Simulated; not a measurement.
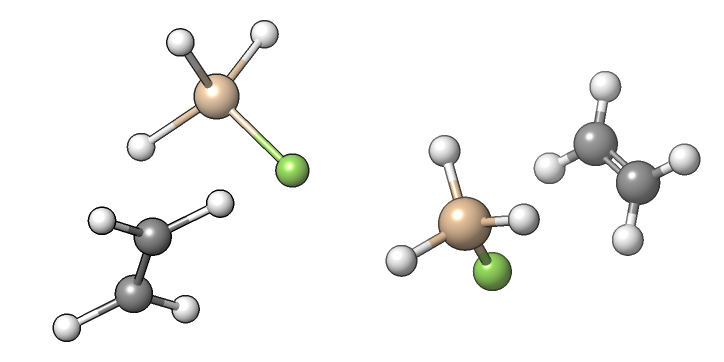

Figure made from data computed with an electronic-structure code.

Two views of one molecule. Colours: carbon grey, hydrogen white, silicon light orange, fluorine green.

### Which formula does it have?

C2H7FSi, 11 atoms: 2 carbon, 7 hydrogen, 1 fluorine and 1 silicon. Judged by distances it falls into 2 fragments: C2H4, FH3Si.

### Name functional groups in it.

Among them: alkene, Si–H bond.

### Describe its rings.

It has no ring.

### How many bonds of each kind are drawn?

4 C–H, 3 Si–H, 1 C–C, 1 F–Si.

Timing: the run behind this (11 atoms in its input) took 16 s of wall time on 4 threads of Intel Xeon 6975P-C. The host was shared, so the time is rough. The program was a development build.
